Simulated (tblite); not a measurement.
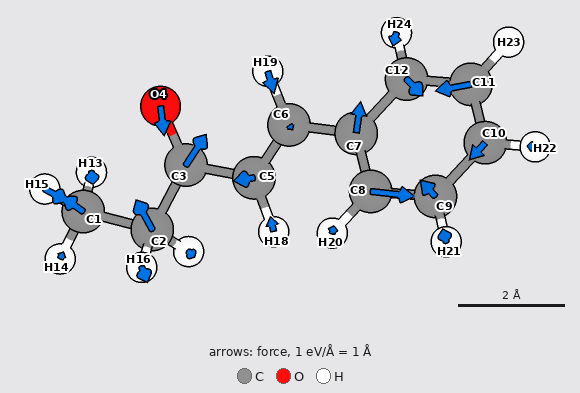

Starting geometry of C11H12O with the computed forces as blue arrows. The picture is a ball-and-stick view, seen at a tilt.

Theory: GFN2-xTB geometry optimisation, gas phase (tblite 0.8.0). 

### What follows when this structure is relaxed?

It isn't relaxed: the largest force vector, on a C atom, is 0.92 eV/Å. The final displacements have little in common with the starting forces (cosine between the two patterns 0.11). After 122 geometry steps the energy has fallen by 11.9 kJ/mol. An H atom moves most after the best rigid fit: 0.69 Å. By element the largest moves are H 0.69 Å, O 0.57 Å, C 0.39 Å. Some distances before and after: C–C 1.496 → 1.471 Å, C–H 1.110 → 1.087 Å, C–C 1.403 → 1.381 Å, C–C 1.464 → 1.448 Å. Among the angles between lasting bonds that change: C–C–C 124.1° → 127.9°, C–C–H 119.4° → 116.4°, H–C–H 110.2° → 107.3°. Among other motions, torsion angles change about C–C by about 35°. The run took 1.8 s on 2 threads of Intel(R) Xeon(R) Platinum 8259CL CPU @ 2.50GHz (shared host).
